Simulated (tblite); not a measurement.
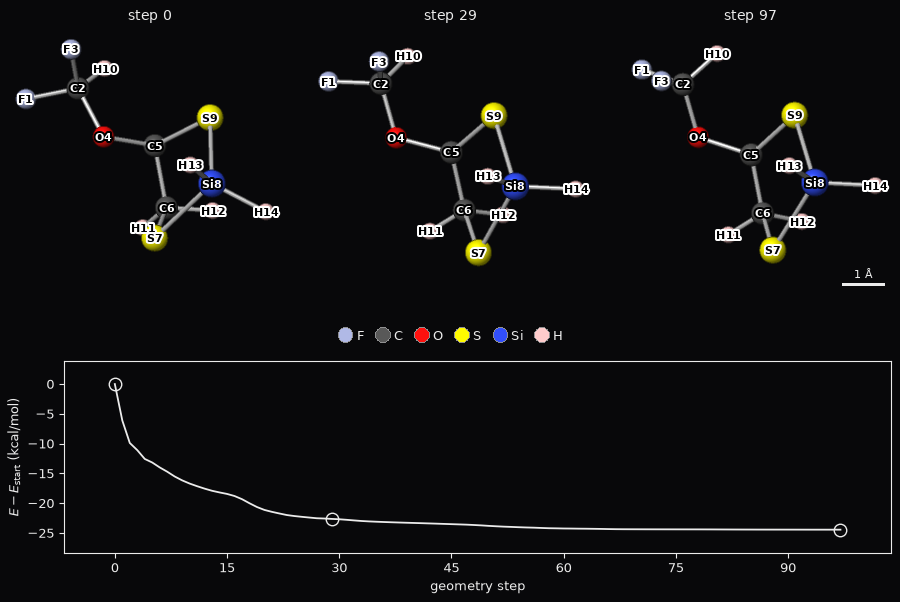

Frames of a relaxation of C3H5F2OS2Si (multiplicity 2), marked on the history of the run. Style: ball-and-stick. Shown from a free direction.

Method: GFN2-xTB geometry optimisation, gas phase in tblite. 

### Describe the path.

Over 97 geometry steps the energy falls by 24.4 kcal/mol. The atom that moves furthest after the best rigid fit is F1 (0.90 Å). Largest moves by element: F 0.90 Å, O 0.85 Å, H 0.80 Å, S 0.55 Å, C 0.28 Å, Si 0.07 Å. Near-neighbour distances that change, for instance: C5–S9 1.837 → 1.714 Å, C6–S7 1.822 → 1.930 Å, C5–C6 1.519 → 1.443 Å, S7–Si8 2.163 → 2.113 Å. Among the angles between lasting bonds that change: O4–C5–S9 107.3° → 121.9°, C6–C5–S9 105.8° → 119.8°, C5–C6–H12 104.8° → 113.5°. Groups turn about C2–O4 by about 30°, C6–S7 by about 25°. From step 0 to 29: S7 moves most (0.67 Å), energy −22.6 kcal/mol. From step 29 to 97: H10 moves most (0.68 Å), energy −1.81 kcal/mol.

```
step  E − E(0), kcal/mol
   0                0.00
   1               -6.11
   2               -9.89
   3              -11.09
   4              -12.57
   5              -13.17
   6              -13.99
   7              -14.71
   8              -15.51
   9              -16.16
  10              -16.70
  15              -18.44
  19              -20.64
  24              -22.15
  28              -22.57
  33              -22.98
  37              -23.20
  42              -23.39
  47              -23.60
  51              -23.87
  56              -24.10
  60              -24.24
  65              -24.31
  70              -24.37
  74              -24.39
  79              -24.39
  83              -24.41
  88              -24.43
  92              -24.43
  97              -24.44
```

Run time: the GFN2-xTB geometry optimisation behind this (14 atoms in its input) took 1.3 s of wall time on one thread of Intel Xeon at 2.7 GHz, with a peak memory of 0.18 GiB. The host was shared, so the time is rough.
